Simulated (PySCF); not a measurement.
# CH3Cl: levels of theory

Aim: for CH3Cl, compare levels of theory; the runs are relaxation with MP2, vibrations with MP2, relaxation with CCSD(T) and vibrations with CCSD(T).

Computed with PySCF 2.14.0 (relaxation with MP2, HF, cc-pvtz, and further levels as typed in the inputs, unless a step's input says otherwise).

1 further run of the same task is left out (it didn't finish).

## 1. The starting structure

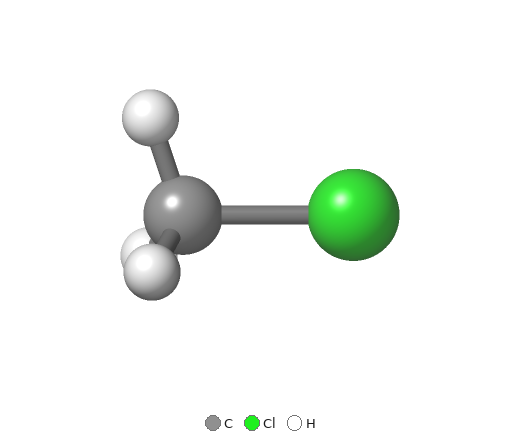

Start, viewed face on; carbon grey, chlorine green, hydrogen white.

Structure file:

```xyz
5

C     0.0000    0.0000   -0.0054
Cl    0.0001    0.0000    1.7891
H     1.0296    0.0000   -0.3475
H    -0.5148    0.8917   -0.3474
H    -0.5148   -0.8917   -0.3474
```

## 2. Relaxation with MP2: CH3Cl

It takes the final geometry of an earlier run.

Input file run.py:

```python
from pyscf import gto, mp, scf
mol = gto.M(atom="mol.xyz", basis="cc-pvtz", verbose=4)
mf = scf.RHF(mol).run(conv_tol=1e-9)
from pyscf.geomopt.geometric_solver import optimize
m = optimize(mp.MP2(mf), maxsteps=60)
print("optimised structure (A):")
for k in range(m.natm): print(m.atom_symbol(k), *(f"{x:.8f}" for x in m.atom_coords(unit="A")[k]))
```

Launch:

```sh
python run.py
```

Log:

```text
[INPUT] num. atoms = 5
[INPUT] num. electrons = 26
[INPUT] charge = 0
[INPUT] spin (= nelec alpha-beta = 2S) = 0
[INPUT] symmetry False subgroup None
[INPUT] Mole.unit = angstrom
[INPUT] Symbol           X                Y                Z      unit          X                Y                Z       unit  Magmom
[INPUT]  1 C      0.000021970000   0.000000000000  -0.005419070000 AA    0.000041517283   0.000000000000  -0.010240558150 Bohr   0.0
[INPUT]  2 Cl     0.000111020000   0.000000000000   1.789098660000 AA    0.000209797394   0.000000000000   3.380906477226 Bohr   0.0
[INPUT]  3 H      1.029630040000   0.000000000000  -0.347521250000 AA    1.945718785225   0.000000000000  -0.656719984967 Bohr   0.0
[INPUT]  4 H     -0.514808900000   0.891682150000  -0.347443490000 AA   -0.972847827489   1.685035053663  -0.656573039863 Bohr   0.0
[INPUT]  5 H     -0.514808900000  -0.891682150000  -0.347443490000 AA   -0.972847827489  -1.685035053663  -0.656573039863 Bohr   0.0

nuclear repulsion = 51.1269487006647
number of shells = 36
number of NR pGTOs = 149
number of NR cGTOs = 106
basis = cc-pvtz
ecp = {}

******** <class 'pyscf.scf.hf.RHF'> ********
method = RHF
initial guess = minao
damping factor = 0
level_shift factor = 0
DIIS = <class 'pyscf.scf.diis.CDIIS'>
diis_start_cycle = 1
diis_space = 8
diis_damp = 0
SCF conv_tol = 1e-09
SCF conv_tol_grad = None
SCF max_cycles = 50
direct_scf = True
direct_scf_tol = 1e-13
Set gradient conv threshold to 3.16228e-05
Initial guess from minao.
init E= -499.149961186132
  HOMO = -0.37515031112751  LUMO = 0.0623772181944862  gap/eV = 11.90573
cycle= 1 E= -499.111895186383  delta_E= 0.0381  |g|= 0.33  |ddm|= 1.26
  HOMO = -0.418333224564543  LUMO = 0.108319568067843  gap/eV = 14.33095
cycle= 2 E= -499.139639651895  delta_E= -0.0277  |g|= 0.182  |ddm|= 0.295
  HOMO = -0.432359210970157  LUMO = 0.127989241286649  gap/eV = 15.24786
cycle= 3 E= -499.147340978402  delta_E= -0.0077  |g|= 0.0265  |ddm|= 0.097
  HOMO = -0.434749057823912  LUMO = 0.130923599098001  gap/eV = 15.39274
cycle= 4 E= -499.147719435879  delta_E= -0.000378  |g|= 0.00545  |ddm|= 0.0311
  HOMO = -0.433892608535054  LUMO = 0.131001348310775  gap/eV = 15.37155
cycle= 5 E= -499.147741844092  delta_E= -2.24e-05  |g|= 0.00179  |ddm|= 0.00818
  HOMO = -0.43457623517074  LUMO = 0.131034958620647  gap/eV = 15.39106
cycle= 6 E= -499.147743952344  delta_E= -2.11e-06  |g|= 0.000592  |ddm|= 0.00251
  HOMO = -0.434544667446408  LUMO = 0.131089349197856  gap/eV = 15.39169
cycle= 7 E= -499.147744189026  delta_E= -2.37e-07  |g|= 0.000124  |ddm|= 0.000878
  HOMO = -0.434569442990209  LUMO = 0.131095950185387  gap/eV = 15.39254
cycle= 8 E= -499.147744201267  delta_E= -1.22e-08  |g|= 1.94e-05  |ddm|= 0.00024
  HOMO = -0.434570946328931  LUMO = 0.131097171756712  gap/eV = 15.39261
cycle= 9 E= -499.147744201516  delta_E= -2.5e-10  |g|= 3.04e-06  |ddm|= 3.64e-05
  HOMO = -0.434571014640343  LUMO = 0.131097443881687  gap/eV = 15.39262
Extra cycle  E= -499.147744201519  delta_E= -2.84e-12  |g|= 9.83e-07  |ddm|= 3.04e-06
converged SCF energy = -499.147744201519
Create scanner for <class 'pyscf.grad.mp2.Gradients'>
Set <class 'pyscf.mp.mp2.RMP2'> as a scanner
Create scanner for <class 'pyscf.scf.hf.RHF'>

Geometry optimization cycle 1
Cartesian coordinates (Angstrom)
 Atom        New coordinates             dX        dY        dZ
   C   0.000022   0.000000  -0.005419    0.000000  0.000000  0.000000
  Cl   0.000111   0.000000   1.789099    0.000000  0.000000  0.000000
   H   1.029630   0.000000  -0.347521    0.000000  0.000000  0.000000
   H  -0.514809   0.891682  -0.347443    0.000000  0.000000  0.000000
   H  -0.514809  -0.891682  -0.347443    0.000000  0.000000  0.000000

WARN: Mole.unit (angstrom) is changed to Bohr

New geometry
   1 C      0.000021970000   0.000000000000  -0.005419070000 AA    0.000041517283   0.000000000000  -0.010240558150 Bohr
   2 Cl     0.000111020000   0.000000000000   1.789098660000 AA    0.000209797394   0.000000000000   3.380906477226 Bohr
   3 H      1.029630040000   0.000000000000  -0.347521250000 AA    1.945718785225   0.000000000000  -0.656719984967 Bohr
   4 H     -0.514808900000   0.891682150000  -0.347443490000 AA   -0.972847827489   1.685035053663  -0.656573039863 Bohr
   5 H     -0.514808900000  -0.891682150000  -0.347443490000 AA   -0.972847827489  -1.685035053663  -0.656573039863 Bohr

******** <class 'pyscf.scf.hf.RHF_Scanner'> ********
method = RHF_Scanner
initial guess = minao
damping factor = 0
level_shift factor = 0
DIIS = <class 'pyscf.scf.diis.CDIIS'>
diis_start_cycle = 1
diis_space = 8
diis_damp = 0
SCF conv_tol = 1e-09
SCF conv_tol_grad = None
SCF max_cycles = 50
direct_scf = True
direct_scf_tol = 1e-13
Set gradient conv threshold to 3.16228e-05
init E= -499.147744201519
  HOMO = -0.434571037954564  LUMO = 0.131097479680539  gap/eV = 15.39262
cycle= 1 E= -499.147744201519  delta_E= -2.27e-13  |g|= 3.83e-07  |ddm|= 1.08e-06
  HOMO = -0.434571083312833  LUMO = 0.131097519068486  gap/eV = 15.39263
Extra cycle  E= -499.147744201522  delta_E= -3.18e-12  |g|= 1.51e-07  |ddm|= 4.23e-07
converged SCF energy = -499.147744201522

******** <class 'pyscf.mp.mp2.RMP2_Scanner'> ********
nocc = 13, nmo = 106
E(RMP2_Scanner) = -499.569553020528  E_corr = -0.421808819005226
E(SCS-RMP2_Scanner) = -499.569986724488  E_corr = -0.422242522965616
E_corr(same-spin) = -0.0968400690469107
E_corr(oppo-spin) = -0.324968749958316
--------------- RMP2_Scanner gradients ---------------
         x                y                z
0 C     0.0000004958    -0.0000000000    -0.0046870141
1 Cl     0.0000003720     0.0000000000     0.0088074410
2 H     0.0033835384    -0.0000000000    -0.0013735772
3 H    -0.0016922031     0.0029307283    -0.0013734249
4 H    -0.0016922031    -0.0029307283    -0.0013734249
----------------------------------------------
cycle 1: E = -499.569553021  dE = -499.57  norm(grad) = 0.0118132

Geometry optimization cycle 2
Cartesian coordinates (Angstrom)
 Atom        New coordinates             dX        dY        dZ
   C   0.000021  -0.000000  -0.003911   -0.000000 -0.000000  0.001508
  Cl   0.000111  -0.000000   1.773054   -0.000001 -0.000000 -0.016045
   H   1.024998   0.000000  -0.342675   -0.004632  0.000000  0.004846
   H  -0.512492   0.887670  -0.342598    0.002317 -0.004012  0.004845
   H  -0.512492  -0.887670  -0.342598    0.002317  0.004012  0.004845
New geometry
   1 C      0.000021489430  -0.000000000000  -0.003911345916 AA    0.000040609138  -0.000000000000  -0.007391372560 Bohr
   2 Cl     0.000110510977  -0.000000000000   1.773054158773 AA    0.000208835481  -0.000000000000   3.350586764102 Bohr
   3 H      1.024997608053   0.000000000000  -0.342675141439 AA    1.936964757555   0.000000000000  -0.647562167016 Bohr
   4 H     -0.512492189235   0.887669992657  -0.342598155707 AA   -0.968469878632   1.677453175117  -0.647416685066 Bohr
   5 H     -0.512492189234  -0.887669992658  -0.342598155707 AA   -0.968469878632  -1.677453175118  -0.647416685066 Bohr

******** <class 'pyscf.scf.hf.RHF_Scanner'> ********
method = RHF_Scanner
initial guess = minao
damping factor = 0
level_shift factor = 0
DIIS = <class 'pyscf.scf.diis.CDIIS'>
diis_start_cycle = 1
diis_space = 8
diis_damp = 0
SCF conv_tol = 1e-09
SCF conv_tol_grad = None
SCF max_cycles = 50
direct_scf = True
direct_scf_tol = 1e-13
Set gradient conv threshold to 3.16228e-05
init E= -499.161135901282
  HOMO = -0.430590812623512  LUMO = 0.134193841827084  gap/eV = 15.36857
cycle= 1 E= -499.147869049155  delta_E= 0.0133  |g|= 0.0069  |ddm|= 0.0133
  HOMO = -0.434622104636433  LUMO = 0.132138421362404  gap/eV = 15.42234
cycle= 2 E= -499.1478810687  delta_E= -1.2e-05  |g|= 0.00332  |ddm|= 0.00601
  HOMO = -0.434127362550488  LUMO = 0.132483218733666  gap/eV = 15.41826
cycle= 3 E= -499.147883570677  delta_E= -2.5e-06  |g|= 0.000468  |ddm|= 0.0017
  HOMO = -0.434064254640515  LUMO = 0.13250451887056  gap/eV = 15.41712
cycle= 4 E= -499.147883680656  delta_E= -1.1e-07  |g|= 0.000173  |ddm|= 0.000515
  HOMO = -0.434103229109217  LUMO = 0.132519389788637  gap/eV = 15.41859
cycle= 5 E= -499.147883693357  delta_E= -1.27e-08  |g|= 4.33e-05  |ddm|= 0.000163
  HOMO = -0.434103950898029  LUMO = 0.132520791465534  gap/eV = 15.41864
cycle= 6 E= -499.147883694833  delta_E= -1.48e-09  |g|= 1.33e-05  |ddm|= 5.99e-05
  HOMO = -0.434107608626892  LUMO = 0.132521102648582  gap/eV = 15.41875
cycle= 7 E= -499.147883694981  delta_E= -1.48e-10  |g|= 2.93e-06  |ddm|= 2.41e-05
  HOMO = -0.434107233879782  LUMO = 0.132521364508831  gap/eV = 15.41875
Extra cycle  E= -499.147883694985  delta_E= -4.77e-12  |g|= 1.19e-06  |ddm|= 3.4e-06
converged SCF energy = -499.147883694985

******** <class 'pyscf.mp.mp2.RMP2_Scanner'> ********
nocc = 13, nmo = 106
E(RMP2_Scanner) = -499.569765307024  E_corr = -0.42188161203905
E(SCS-RMP2_Scanner) = -499.570082593415  E_corr = -0.422198898429232
E_corr(same-spin) = -0.0969911954049562
E_corr(oppo-spin) = -0.324890416634094
--------------- RMP2_Scanner gradients ---------------
         x                y                z
0 C    -0.0000000876     0.0000000000    -0.0028332701
1 Cl     0.0000000388     0.0000000000     0.0007549000
2 H     0.0000459464    -0.0000000000     0.0006928011
3 H    -0.0000229488     0.0000397613     0.0006927845
4 H    -0.0000229488    -0.0000397613     0.0006927845
----------------------------------------------
cycle 2: E = -499.569765307  dE = -0.000212286  norm(grad) = 0.00316915

Geometry optimization cycle 3
Cartesian coordinates (Angstrom)
 Atom        New coordinates             dX        dY        dZ
   C   0.000022  -0.000000  -0.000629    0.000000 -0.000000  0.003282
  Cl   0.000111  -0.000000   1.773841    0.000000 -0.000000  0.000787
   H   1.023428   0.000000  -0.344031   -0.001569  0.000000 -0.001356
   H  -0.511708   0.886311  -0.343955    0.000785 -0.001359 -0.001356
   H  -0.511708  -0.886311  -0.343955    0.000785  0.001359 -0.001356
New geometry
   1 C      0.000021568079  -0.000000000000  -0.000629244768 AA    0.000040757763  -0.000000000000  -0.001189100277 Bohr
   2 Cl     0.000110544686  -0.000000000000   1.773841179496 AA    0.000208899180  -0.000000000001   3.352074017723 Bohr
   3 H      1.023428328808   0.000000000000  -0.344031462585 AA    1.933999249568   0.000000000000  -0.650125242520 Bohr
   4 H     -0.511707605790   0.886311114549  -0.343954556070 AA   -0.966987230801   1.674885267656  -0.649979910269 Bohr
   5 H     -0.511707605790  -0.886311114550  -0.343954556071 AA   -0.966987230799  -1.674885267657  -0.649979910270 Bohr

******** <class 'pyscf.scf.hf.RHF_Scanner'> ********
method = RHF_Scanner
initial guess = minao
damping factor = 0
level_shift factor = 0
DIIS = <class 'pyscf.scf.diis.CDIIS'>
diis_start_cycle = 1
diis_space = 8
diis_damp = 0
SCF conv_tol = 1e-09
SCF conv_tol_grad = None
SCF max_cycles = 50
direct_scf = True
direct_scf_tol = 1e-13
Set gradient conv threshold to 3.16228e-05
init E= -499.148464751438
  HOMO = -0.43391741206217  LUMO = 0.132409333362409  gap/eV = 15.41054
cycle= 1 E= -499.147865809174  delta_E= 0.000599  |g|= 0.00131  |ddm|= 0.00339
  HOMO = -0.434335687264241  LUMO = 0.132587135179779  gap/eV = 15.42676
cycle= 2 E= -499.147866331347  delta_E= -5.22e-07  |g|= 0.000499  |ddm|= 0.00124
  HOMO = -0.434185369398138  LUMO = 0.132577641854455  gap/eV = 15.42241
cycle= 3 E= -499.147866399325  delta_E= -6.8e-08  |g|= 0.000142  |ddm|= 0.000333
  HOMO = -0.434198573076759  LUMO = 0.132588829676914  gap/eV = 15.42307
cycle= 4 E= -499.147866410807  delta_E= -1.15e-08  |g|= 4.22e-05  |ddm|= 0.000168
  HOMO = -0.434208775610532  LUMO = 0.132588642264517  gap/eV = 15.42334
cycle= 5 E= -499.147866411919  delta_E= -1.11e-09  |g|= 1.6e-05  |ddm|= 5.17e-05
  HOMO = -0.434210042847241  LUMO = 0.132590680344759  gap/eV = 15.42343
cycle= 6 E= -499.147866412077  delta_E= -1.58e-10  |g|= 3.82e-06  |ddm|= 2.11e-05
  HOMO = -0.434210478396967  LUMO = 0.132590538071621  gap/eV = 15.42344
Extra cycle  E= -499.147866412087  delta_E= -1.05e-11  |g|= 1.84e-06  |ddm|= 4.9e-06
converged SCF energy = -499.147866412087

******** <class 'pyscf.mp.mp2.RMP2_Scanner'> ********
nocc = 13, nmo = 106
E(RMP2_Scanner) = -499.569779379557  E_corr = -0.421912967469461
E(SCS-RMP2_Scanner) = -499.570083426666  E_corr = -0.422217014578452
E_corr(same-spin) = -0.0970137073671935
E_corr(oppo-spin) = -0.324899260102268
--------------- RMP2_Scanner gradients ---------------
         x                y                z
0 C    -0.0000000771     0.0000000000    -0.0010522598
1 Cl     0.0000000185     0.0000000000     0.0002938058
2 H    -0.0002444910     0.0000000000     0.0002528300
3 H     0.0001222748    -0.0002117686     0.0002528120
4 H     0.0001222748     0.0002117686     0.0002528120
----------------------------------------------
cycle 3: E = -499.56977938  dE = -1.40725e-05  norm(grad) = 0.00125088

Geometry optimization cycle 4
Cartesian coordinates (Angstrom)
 Atom        New coordinates             dX        dY        dZ
   C   0.000022  -0.000000   0.000726    0.000000  0.000000  0.001355
  Cl   0.000111  -0.000000   1.773935   -0.000000 -0.000000  0.000094
   H   1.023362   0.000000  -0.344515   -0.000066 -0.000000 -0.000483
   H  -0.511674   0.886254  -0.344438    0.000033 -0.000057 -0.000483
   H  -0.511674  -0.886254  -0.344438    0.000033  0.000057 -0.000483
New geometry
   1 C      0.000021643063  -0.000000000000   0.000725973565 AA    0.000040899462  -0.000000000000   0.001371891212 Bohr
   2 Cl     0.000110526581  -0.000000000001   1.773935096879 AA    0.000208864967  -0.000000000001   3.352251495855 Bohr
   3 H      1.023361968793   0.000000000000  -0.344514534562 AA    1.933873847314   0.000000000000  -0.651038116255 Bohr
   4 H     -0.511674454220   0.886253710770  -0.344437587939 AA   -0.966924583411   1.674776790234  -0.650892708210 Bohr
   5 H     -0.511674454219  -0.886253710770  -0.344437587939 AA   -0.966924583411  -1.674776790235  -0.650892708211 Bohr

******** <class 'pyscf.scf.hf.RHF_Scanner'> ********
method = RHF_Scanner
initial guess = minao
damping factor = 0
level_shift factor = 0
DIIS = <class 'pyscf.scf.diis.CDIIS'>
diis_start_cycle = 1
diis_space = 8
diis_damp = 0
SCF conv_tol = 1e-09
SCF conv_tol_grad = None
SCF max_cycles = 50
direct_scf = True
direct_scf_tol = 1e-13
Set gradient conv threshold to 3.16228e-05
init E= -499.147627039319
  HOMO = -0.434228260923074  LUMO = 0.132385078548452  gap/eV = 15.41833
cycle= 1 E= -499.14784545813  delta_E= -0.000218  |g|= 0.000705  |ddm|= 0.00159
  HOMO = -0.434267998506703  LUMO = 0.132624433579105  gap/eV = 15.42593
cycle= 2 E= -499.147845609781  delta_E= -1.52e-07  |g|= 0.00029  |ddm|= 0.00066
  HOMO = -0.434209649402513  LUMO = 0.132605120489753  gap/eV = 15.42382
cycle= 3 E= -499.147845632009  delta_E= -2.22e-08  |g|= 7.67e-05  |ddm|= 0.000187
  HOMO = -0.434214992454178  LUMO = 0.1326086286824  gap/eV = 15.42406
cycle= 4 E= -499.147845635112  delta_E= -3.1e-09  |g|= 2.37e-05  |ddm|= 8.6e-05
  HOMO = -0.434221270037785  LUMO = 0.132608730782389  gap/eV = 15.42423
cycle= 5 E= -499.147845635502  delta_E= -3.9e-10  |g|= 8.31e-06  |ddm|= 3.24e-05
  HOMO = -0.434221015715152  LUMO = 0.132609893421252  gap/eV = 15.42425
Extra cycle  E= -499.147845635537  delta_E= -3.51e-11  |g|= 3.79e-06  |ddm|= 8.27e-06
converged SCF energy = -499.147845635537

******** <class 'pyscf.mp.mp2.RMP2_Scanner'> ********
nocc = 13, nmo = 106
E(RMP2_Scanner) = -499.569780931823  E_corr = -0.421935296285551
E(SCS-RMP2_Scanner) = -499.570079381743  E_corr = -0.422233746205977
E_corr(same-spin) = -0.0970253184654044
E_corr(oppo-spin) = -0.324909977820146
--------------- RMP2_Scanner gradients ---------------
         x                y                z
0 C    -0.0000000055    -0.0000000000     0.0000200255
1 Cl    -0.0000000016     0.0000000000    -0.0000317274
2 H     0.0000055909    -0.0000000000     0.0000038989
3 H    -0.0000027919     0.0000048415     0.0000039015
4 H    -0.0000027919    -0.0000048415     0.0000039015
----------------------------------------------
cycle 4: E = -499.569780932  dE = -1.55227e-06  norm(grad) = 3.93322e-05

Geometry optimization cycle 5
Cartesian coordinates (Angstrom)
 Atom        New coordinates             dX        dY        dZ
   C   0.000022  -0.000000   0.000724    0.000000 -0.000000 -0.000002
  Cl   0.000111  -0.000000   1.774000    0.000000  0.000000  0.000065
   H   1.023349  -0.000000  -0.344535   -0.000013 -0.000000 -0.000021
   H  -0.511668   0.886242  -0.344458    0.000006 -0.000011 -0.000021
   H  -0.511668  -0.886242  -0.344458    0.000006  0.000011 -0.000021
New geometry
   1 C      0.000021649816  -0.000000000001   0.000723865287 AA    0.000040912222  -0.000000000001   0.001367907143 Bohr
   2 Cl     0.000110531736  -0.000000000001   1.773999658823 AA    0.000208874709  -0.000000000001   3.352373500247 Bohr
   3 H      1.023349033004  -0.000000000000  -0.344535348409 AA    1.933849402215  -0.000000000000  -0.651077448725 Bohr
   4 H     -0.511667992273   0.886242497096  -0.344458407847 AA   -0.966912372103   1.674755599461  -0.650932052134 Bohr
   5 H     -0.511667992273  -0.886242497097  -0.344458407847 AA   -0.966912372101  -1.674755599464  -0.650932052134 Bohr

******** <class 'pyscf.scf.hf.RHF_Scanner'> ********
method = RHF_Scanner
initial guess = minao
damping factor = 0
level_shift factor = 0
DIIS = <class 'pyscf.scf.diis.CDIIS'>
diis_start_cycle = 1
diis_space = 8
diis_damp = 0
SCF conv_tol = 1e-09
SCF conv_tol_grad = None
SCF max_cycles = 50
direct_scf = True
direct_scf_tol = 1e-13
Set gradient conv threshold to 3.16228e-05
init E= -499.147824219012
  HOMO = -0.434230353780817  LUMO = 0.13260688096943  gap/eV = 15.42443
cycle= 1 E= -499.147846285627  delta_E= -2.21e-05  |g|= 2.2e-05  |ddm|= 5.41e-05
  HOMO = -0.434223488362215  LUMO = 0.132606459962675  gap/eV = 15.42423
cycle= 2 E= -499.147846285753  delta_E= -1.26e-10  |g|= 8.23e-06  |ddm|= 1.74e-05
  HOMO = -0.43422567588937  LUMO = 0.132605702168689  gap/eV = 15.42427
Extra cycle  E= -499.147846285768  delta_E= -1.49e-11  |g|= 3.31e-06  |ddm|= 6.5e-06
converged SCF energy = -499.147846285768

******** <class 'pyscf.mp.mp2.RMP2_Scanner'> ********
nocc = 13, nmo = 106
E(RMP2_Scanner) = -499.569781011662  E_corr = -0.42193472589412
E(SCS-RMP2_Scanner) = -499.570079854094  E_corr = -0.422233568326248
E_corr(same-spin) = -0.0970247339384952
E_corr(oppo-spin) = -0.324909991955625
--------------- RMP2_Scanner gradients ---------------
         x                y                z
0 C    -0.0000000014     0.0000000000    -0.0000013143
1 Cl     0.0000000000     0.0000000000     0.0000018709
2 H    -0.0000008081    -0.0000000000    -0.0000001858
3 H     0.0000004047    -0.0000007000    -0.0000001854
4 H     0.0000004047     0.0000007000    -0.0000001854
----------------------------------------------
cycle 5: E = -499.569781012  dE = -7.98393e-08  norm(grad) = 2.70029e-06
optimised structure (A):
C 0.00002165 -0.00000000 0.00072387
Cl 0.00011053 -0.00000000 1.77399966
H 1.02334903 -0.00000000 -0.34453535
H -0.51166799 0.88624250 -0.34445841
H -0.51166799 -0.88624250 -0.34445841
```

Wall time 22 s (4 threads of Arm Neoverse V2, shared host).

(Part 1 of 3 ends here.)
